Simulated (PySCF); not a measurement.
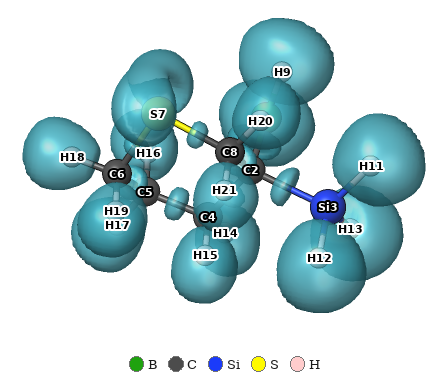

Figure. C5H13BSSi (SMILES B[C@]1([SiH3])CCCSC1). Isosurface of the electron localisation function at 0.85 (cyan), seen from one side. Only the valence region is drawn (cores and ρ < 0.01 e/Å³ removed).

Geometry: GFN2-xTB.

Computed with PBE0/pcSseg-1, SCF density, gas phase, non-relativistic (PySCF 2.14.0).

Input file:

```
{"job": {"kind": "nmr", "xc": "PBE0", "basis": "pcSseg-1"}, "charge": 0, "multiplicity": 1}
B     -0.821018    -1.309386    -1.194177
C     -0.622166    -0.243843    -0.084317
Si    -2.448920     0.351692     0.185294
C      0.212452     0.981034    -0.480773
C      1.678328     0.609963    -0.712891
C      2.339952     0.106344     0.558197
S      1.563828    -1.436104     1.131546
C     -0.134509    -0.778605     1.254551
H     -1.055730    -2.419105    -0.909378
H     -0.793010    -0.993674    -2.321275
H     -3.299689    -0.750125     0.630882
H     -2.387942     1.374658     1.235021
H     -2.977166     0.950155    -1.039626
H     -0.187315     1.418763    -1.397700
H      0.165008     1.746360     0.302673
H      1.735659    -0.167566    -1.478657
H      2.226422     1.487041    -1.070274
H      3.390817    -0.129309     0.395439
H      2.258743     0.840186     1.363216
H     -0.735984    -1.616109     1.603809
H     -0.116678    -0.005425     2.027971
```

Run with:

```sh
OMP_NUM_THREADS=1 python probes_run.py task.json out
```

**Describe the localisation domains.**

The surface consists of one region between bonded B–C atoms (shared pairs), four regions between bonded C–C atoms (shared pairs), two regions between bonded C–S atoms (shared pairs), one region between bonded C–Si atoms (shared pairs), 13 regions around hydrogen nuclei and one region wrapped around S (its lone pairs, merged into a ring or cap). Along the contacts the grid gives the following. C–C (1.52 Å): the ELF peaks at about 0.95 between the atoms (localised, covalent bonding). C–B (1.55 Å): the ELF peaks at about 0.95 between the atoms, as expected for a covalent bond.

The PBE0/pcSseg-1 NMR shielding run behind this (21 atoms in its input) needed 66 s (wall time) on one thread of Arm Neoverse V1, with a peak memory of 0.96 GiB. The host was shared with other jobs, which can slow a run.
